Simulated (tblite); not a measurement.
**Run report: BSi3HO4F8, geometry relaxation (part 1 of 2)**

BSi3HO4F8, SMILES F[B-]1(F)O[Si](F)(F)O[Si](F)(F)O[Si](F)(F)[OH+]1, computed with GFN2-xTB geometry optimisation, gas phase (tblite 0.8.0).

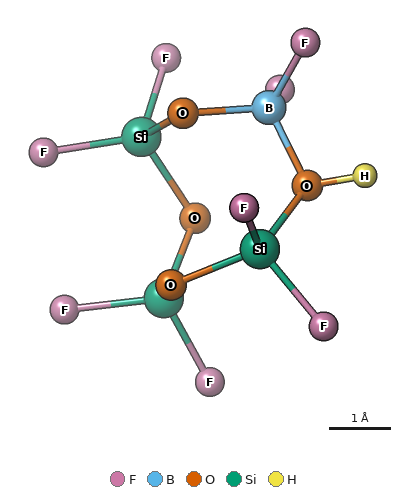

The input geometry (ball-and-stick view, seen at a tilt). Bond lengths as drawn: B–F 1.43 to 1.44 Å, B–O 1.45 to 1.46 Å, F–Si 1.65 to 1.72 Å, H–O 1.00 Å and O–Si 1.68 to 1.72 Å.

**The input**
```
{"job": {"kind": "relax", "xc": "GFN2-xTB", "basis": "xTB"}, "charge": 0, "multiplicity": 1}
F     -3.067869    -0.339042    -0.074735
B     -1.700709    -0.096372     0.248511
F     -1.699324     0.374070     1.611056
O     -1.105942     0.944984    -0.569835
Si    -0.114778     1.857181     0.498465
F      0.746723     3.050021    -0.245789
F     -1.197252     2.478904     1.677187
O      0.863831     0.696969     1.300941
Si     2.023475     0.187924     0.158191
F      2.936344     1.575497    -0.213485
F      3.085620    -0.894042     0.888939
O      1.380184    -0.385073    -1.285249
Si     0.131618    -1.508966    -1.133115
F     -0.733501    -1.497228    -2.560617
F      0.787499    -3.057014    -1.000867
O     -0.859329    -1.294584     0.237936
H     -1.446512    -2.089465     0.417477
```

The first line tells a small driver script what to run in tblite; the rest is the geometry in Å.

Machine: 1 CPU thread, shared host.

Launched with:
```bash
OMP_NUM_THREADS=1 python <driver script> task.json out
```

**The program's output**
```
step      E/eV     max force
  0   -1681.01333    4.358
  1   -1682.64053    2.616
  2   -1683.52514    2.324
  3   -1683.77466    1.002
  4   -1683.90415    0.682
  5   -1683.97554    0.782
  6   -1684.11020    0.825
  7   -1684.24571    0.852
  8   -1684.35666    0.982
  9   -1684.45949    0.969
 10   -1684.58961    0.988
 11   -1684.71552    0.894
 12   -1684.81029    0.622
 13   -1684.85667    0.526
 14   -1684.88678    0.508
 15   -1684.92159    0.550
 16   -1684.94338    0.314
 17   -1684.95313    0.329
 18   -1684.96500    0.256
 19   -1684.97787    0.247
 20   -1684.99495    0.242
 21   -1685.00618    0.184
 22   -1685.01214    0.170
 23   -1685.01527    0.185
 24   -1685.02008    0.149
 25   -1685.02478    0.149
 26   -1685.02818    0.117
 27   -1685.03016    0.126
 28   -1685.03236    0.133
 29   -1685.03520    0.111
 30   -1685.03801    0.111
 31   -1685.04010    0.095
 32   -1685.04165    0.091
 33   -1685.04328    0.101
 34   -1685.04525    0.103
 35   -1685.04715    0.085
 36   -1685.04852    0.080
 37   -1685.04942    0.071
 38   -1685.05017    0.078
 39   -1685.05104    0.079
 40   -1685.05225    0.077
 41   -1685.05360    0.089
 42   -1685.05461    0.065
 43   -1685.05518    0.052
 44   -1685.05564    0.073
 45   -1685.05622    0.068
 46   -1685.05709    0.091
 47   -1685.05811    0.074
 48   -1685.05877    0.074
 49   -1685.05927    0.062
 50   -1685.05989    0.059
 51   -1685.06055    0.062
 52   -1685.06098    0.038
 53   -1685.06119    0.031
 54   -1685.06137    0.033
 55   -1685.06170    0.044
 56   -1685.06220    0.057
 57   -1685.06281    0.059
 58   -1685.06332    0.046
 59   -1685.06372    0.045
 60   -1685.06408    0.053
 61   -1685.06451    0.066
 62   -1685.06506    0.056
 63   -1685.06570    0.076
 64   -1685.06640    0.078
 65   -1685.06702    0.065
 66   -1685.06742    0.052
 67   -1685.06763    0.043
 68   -1685.06784    0.041
 69   -1685.06834    0.050
 70   -1685.06885    0.056
 71   -1685.06948    0.054
 72   -1685.06982    0.042
 73   -1685.07002    0.037
 74   -1685.07019    0.030
 75   -1685.07040    0.038
 76   -1685.07065    0.035
 77   -1685.07081    0.035
 78   -1685.07093    0.030
 79   -1685.07102    0.029
 80   -1685.07125    0.025
 81   -1685.07147    0.024
 82   -1685.07166    0.027
 83   -1685.07177    0.020
 84   -1685.07186    0.023
 85   -1685.07195    0.026
 86   -1685.07206    0.024
 87   -1685.07212    0.023
 88   -1685.07212    0.032
 89   -1685.07220    0.011
 90   -1685.07223    0.011
 91   -1685.07230    0.017
 92   -1685.07234    0.019
 93   -1685.07241    0.022
 94   -1685.07249    0.021
 95   -1685.07257    0.024
 96   -1685.07263    0.020
 97   -1685.07268    0.015
 98   -1685.07271    0.012
 99   -1685.07275    0.016
100   -1685.07280    0.020
101   -1685.07285    0.020
102   -1685.07289    0.015
103   -1685.07293    0.013
104   -1685.07295    0.010
105   -1685.07297    0.013
106   -1685.07299    0.010
107   -1685.07303    0.010
108   -1685.07306    0.010
109   -1685.07310    0.011
110   -1685.07312    0.013
111   -1685.07315    0.012
112   -1685.07318    0.015
113   -1685.07322    0.018
114   -1685.07326    0.017
115   -1685.07330    0.014
116   -1685.07333    0.013
117   -1685.07338    0.013
118   -1685.07343    0.015
119   -1685.07349    0.018
120   -1685.07356    0.026
121   -1685.07370    0.033
122   -1685.07389    0.034
123   -1685.07407    0.027
124   -1685.07424    0.028
125   -1685.07436    0.034
126   -1685.07453    0.035
127   -1685.07486    0.050
128   -1685.07512    0.038
129   -1685.07532    0.027
130   -1685.07546    0.026
131   -1685.07554    0.035
132   -1685.07563    0.020
133   -1685.07571    0.020
134   -1685.07583    0.026
135   -1685.07589    0.022
136   -1685.07599    0.023
137   -1685.07608    0.026
138   -1685.07616    0.021
139   -1685.07626    0.022
140   -1685.07637    0.022
141   -1685.07648    0.022
142   -1685.07656    0.026
143   -1685.07663    0.022
144   -1685.07671    0.015
145   -1685.07680    0.017
146   -1685.07684    0.015
147   -1685.07691    0.014
148   -1685.07697    0.014
149   -1685.07705    0.024
150   -1685.07711    0.024
151   -1685.07715    0.017
152   -1685.07718    0.012
153   -1685.07721    0.013
154   -1685.07725    0.021
155   -1685.07729    0.024
156   -1685.07732    0.017
157   -1685.07735    0.015
158   -1685.07737    0.016
159   -1685.07740    0.015
160   -1685.07743    0.018
161   -1685.07745    0.010
162   -1685.07748    0.016
163   -1685.07750    0.020
164   -1685.07754    0.022
165   -1685.07761    0.019
166   -1685.07770    0.018
167   -1685.07779    0.021
168   -1685.07786    0.017
169   -1685.07793    0.021
170   -1685.07804    0.025
171   -1685.07825    0.033
172   -1685.07856    0.045
173   -1685.07892    0.048
174   -1685.07921    0.054
175   -1685.07937    0.041
176   -1685.07957    0.039
177   -1685.07979    0.051
178   -1685.08026    0.034
179   -1685.08070    0.071
180   -1685.08100    0.060
181   -1685.08119    0.031
182   -1685.08134    0.079
183   -1685.08171    0.032
184   -1685.08211    0.031
185   -1685.08279    0.121
186   -1685.08326    0.052
187   -1685.08375    0.051
188   -1685.08394    0.247
189   -1685.08490    0.101
190   -1685.08544    0.067
191   -1685.08608    0.071
192   -1685.08672    0.194
193   -1685.08782    0.101
194   -1685.08905    0.058
195   -1685.09004    0.126
196   -1685.09112    0.113
197   -1685.09156    0.136
198   -1685.09312    0.091
199   -1685.09385    0.171
200   -1685.09552    0.109
201   -1685.09552    0.109
202   -1685.10271    0.171
203   -1685.10282    0.361
204   -1685.10519    0.135
205   -1685.10333    0.608
206   -1685.10381    0.297
207   -1685.10601    0.281
208   -1685.09963    0.451
209   -1685.10744    0.184
210   -1685.10868    0.242
211   -1685.11021    0.130
212   -1685.10751    0.252
213   -1685.11165    0.097
214   -1685.11198    0.101
215   -1685.11275    0.086
216   -1685.11324    0.105
217   -1685.11384    0.043
218   -1685.11384    0.084
219   -1685.11414    0.044
220   -1685.11415    0.062
221   -1685.11423    0.020
222   -1685.11422    0.078
223   -1685.11431    0.019
224   -1685.11432    0.024
225   -1685.11438    0.013
226   -1685.11443    0.019
227   -1685.11446    0.018
228   -1685.11448    0.018
229   -1685.11450    0.008
230   -1685.11450    0.011
231   -1685.11450    0.003
```

**Trajectory as extended XYZ (Å, eV, eV/Å), 13 of the 27 frames kept, from step=0 to step=231**
```
17
Properties=species:S:1:pos:R:3:forces:R:3 step=0 energy=-1681.01333
F    -3.0679   -0.3390   -0.0747    2.0570  -0.3460   0.1430
B    -1.7007   -0.0964    0.2485   -2.8530   3.1360   1.0080
F    -1.6993    0.3741    1.6111   -0.4730  -2.2120  -1.0560
O    -1.1059    0.9450   -0.5698    1.8750   0.6000   1.9350
Si   -0.1148    1.8572    0.4985   -2.2240   0.2120   0.7250
F     0.7467    3.0500   -0.2458   -1.3960  -1.6730   0.9770
F    -1.1973    2.4789    1.6772    2.6690   0.3450  -2.1010
O     0.8638    0.6970    1.3009    1.4630   0.6010  -3.3660
Si    2.0235    0.1879    0.1582    1.5020   1.6540   1.4760
F     2.9363    1.5755   -0.2135   -1.4050  -2.7400   0.4250
F     3.0856   -0.8940    0.8889   -1.9900   1.6760  -1.2670
O     1.3802   -0.3851   -1.2852   -1.4230  -1.6550   2.2210
Si    0.1316   -1.5090   -1.1331    1.2500  -0.0050  -2.2870
F    -0.7335   -1.4972   -2.5606    1.3900  -0.0570   2.4280
F     0.7875   -3.0570   -1.0009   -1.2750   2.5080   0.0450
O    -0.8593   -1.2946    0.2379    0.2480  -2.7650  -1.4680
H    -1.4465   -2.0895    0.4175    0.5870   0.7190   0.1630
17
Properties=species:S:1:pos:R:3:forces:R:3 step=18 energy=-1684.96500
F    -3.0402   -0.2723   -0.4480   -0.0980   0.1040  -0.1220
B    -2.1551    0.1552    0.4250    0.0220  -0.0430  -0.1130
F    -2.3115   -0.3308    1.6441    0.0340   0.1350   0.1700
O    -1.3578    1.1807    0.1340    0.0370  -0.0680   0.2240
Si   -0.1329    2.0816    0.6303    0.1040  -0.0880  -0.0660
F     0.2599    3.0214   -0.5751   -0.2290   0.1110  -0.0320
F    -0.4631    2.9769    1.8881   -0.0320  -0.0750  -0.0670
O     1.1780    1.2341    1.0142    0.0080  -0.1320   0.0910
Si    2.1442    0.2673    0.1790   -0.0050  -0.0340  -0.1270
F     3.1905    1.1163   -0.6381    0.1200  -0.0210   0.0840
F     2.8658   -0.7184    1.1802   -0.0230   0.1600   0.0380
O     1.3580   -0.5728   -0.9308    0.0710  -0.1360   0.0660
Si    0.2171   -1.6647   -1.1551   -0.0180   0.0380  -0.0540
F    -0.3629   -1.3259   -2.5826   -0.0640  -0.1070  -0.0270
F     0.8314   -3.1271   -1.1998    0.0040   0.0690  -0.0440
O    -0.8955   -1.6208   -0.0035    0.0810   0.0090   0.0490
H    -1.2957   -2.3971    0.3930   -0.0100   0.0780  -0.0720
17
Properties=species:S:1:pos:R:3:forces:R:3 step=36 energy=-1685.04852
F    -3.0666   -0.1877   -0.4785    0.0570  -0.0030  -0.0170
B    -2.2289    0.1522    0.4808   -0.0050  -0.0190   0.0150
F    -2.4877   -0.3855    1.6611    0.0380   0.0050   0.0170
O    -1.3634    1.1317    0.3155   -0.0680   0.0150  -0.0390
Si   -0.1393    2.0992    0.6194   -0.0150  -0.0250   0.0200
F    -0.0229    3.0929   -0.6011   -0.0280   0.0170  -0.0120
F    -0.3773    2.9667    1.9159    0.0150  -0.0400  -0.0140
O     1.2351    1.3087    0.8290    0.0510   0.0010   0.0310
Si    2.2223    0.2527    0.1463    0.0250  -0.0130  -0.0540
F     3.3746    1.0010   -0.6245   -0.0150  -0.0110  -0.0240
F     2.8858   -0.6027    1.2940   -0.0280   0.0140   0.0430
O     1.4893   -0.6995   -0.9090   -0.0360  -0.0180   0.0180
Si    0.2566   -1.6863   -1.1551   -0.0140   0.0190  -0.0070
F    -0.3664   -1.3413   -2.5652    0.0360   0.0320   0.0150
F     0.8152   -3.1648   -1.2807   -0.0300   0.0200   0.0270
O    -0.8293   -1.5928    0.0226    0.0300  -0.0200  -0.0130
H    -1.3672   -2.3408    0.2843   -0.0140   0.0260  -0.0050
17
Properties=species:S:1:pos:R:3:forces:R:3 step=54 energy=-1685.06137
F    -3.0314   -0.2841   -0.4660   -0.0020   0.0110  -0.0080
B    -2.1874    0.1140    0.4676   -0.0120   0.0200   0.0030
F    -2.4294   -0.3610    1.6790    0.0230   0.0000   0.0080
O    -1.3725    1.1311    0.2473    0.0000  -0.0170  -0.0020
Si   -0.1552    2.0903    0.6040   -0.0030  -0.0100   0.0070
F    -0.0785    3.1353   -0.5758    0.0070   0.0320  -0.0050
F    -0.3746    2.8844    1.9499   -0.0240   0.0000  -0.0050
O     1.2434    1.3311    0.7712    0.0070   0.0100  -0.0210
Si    2.2390    0.2525    0.1433    0.0000  -0.0100   0.0040
F     3.3972    0.9630   -0.6527   -0.0010  -0.0020  -0.0050
F     2.8707   -0.5517    1.3445    0.0170  -0.0040   0.0140
O     1.5254   -0.7509   -0.8782   -0.0160   0.0010   0.0080
Si    0.2520   -1.6729   -1.1448   -0.0070  -0.0020   0.0090
F    -0.3495   -1.2781   -2.5509    0.0190   0.0050   0.0100
F     0.7393   -3.1754   -1.2699   -0.0220   0.0100  -0.0100
O    -0.8258   -1.5556    0.0411    0.0110  -0.0270  -0.0160
H    -1.4327   -2.2684    0.2451    0.0040  -0.0200   0.0080
```

The GFN2-xTB geometry optimisation behind this (17 atoms in its input) took 32 s of wall time on one thread of Intel Xeon Platinum 8488C. The machine was shared, so the time is rough.
